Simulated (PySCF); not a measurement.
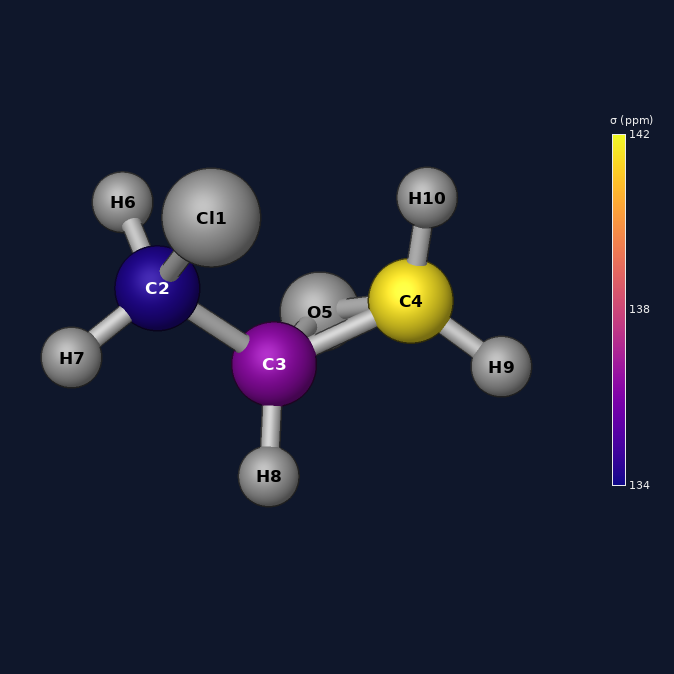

Atoms are coloured by their isotropic NMR shieldings (C only, the others grey). Geometry: an image of a reaction path computed with GFN2-xTB, not a minimum. Properties computed with GIAO PBE0/pcSseg-1 NMR shielding, non-relativistic, gas phase (PySCF 2.14.0).

Give the isotropic NMR shieldings of the C atoms atom by atom.

```csv
atom,σ (ppm)
C2,134.2
C3,136.3
C4,141.6
```

Timing: the PBE0/pcSseg-1 NMR shielding run behind this (10 atoms in its input) took 8.5 s on one thread of Intel Xeon Platinum 8259CL, with a peak memory of 0.56 GiB. The host was shared with other jobs.
